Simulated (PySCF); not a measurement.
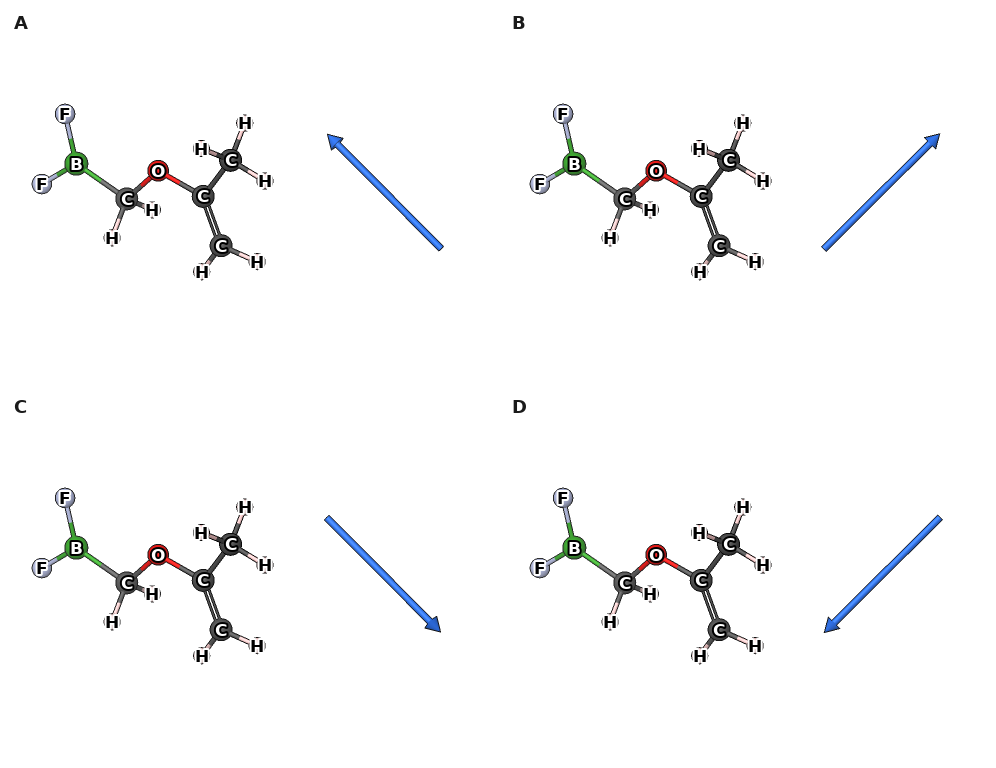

The same molecule four times, each with an arrow. Computed geometry: GFN2-xTB optimisation. No frequency run is at hand to confirm it as a minimum. Properties computed with B3LYP/def2-SVPD, gas phase (PySCF 2.14.0).

> Which arrow points along the dipole moment, from the negative to the positive end?

C. The dipole moment is 1.59 D.

The geometry is semi-empirical. Around B such bond lengths and angles can be off by a tenth of an ångström or more and by several degrees, and values that hang on the shape move with them.

The TDDFT B3LYP/def2-SVPD run behind this (15 atoms in its input) took 66 s of wall time on one thread of Arm Neoverse N1, with a peak memory of 0.87 GiB. The host was shared, so the time is rough.
